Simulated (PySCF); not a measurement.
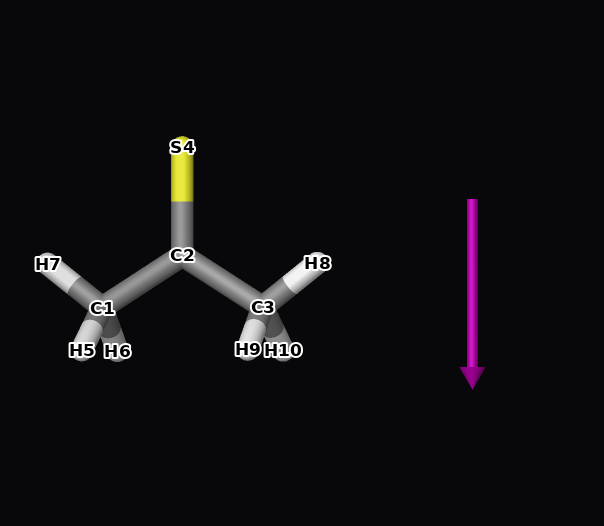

The arrow beside the molecule shows the direction of the dipole moment, from the negative to the positive end (its length means nothing). Computed geometry: GFN2-xTB optimisation. No frequency run is at hand to confirm it as a minimum. Method: CAM-B3LYP/def2-SVPD, gas phase (PySCF 2.14.0).

> Estimate the dipole moment.

2.99 D; it points from the side of S4 to the side of H5, H6, H9, H10 (the outermost atoms at the two ends).

Cost: the TDDFT CAM-B3LYP/def2-SVPD run behind this (10 atoms in its input) needed 10 s of wall time on one thread (processor not recorded).
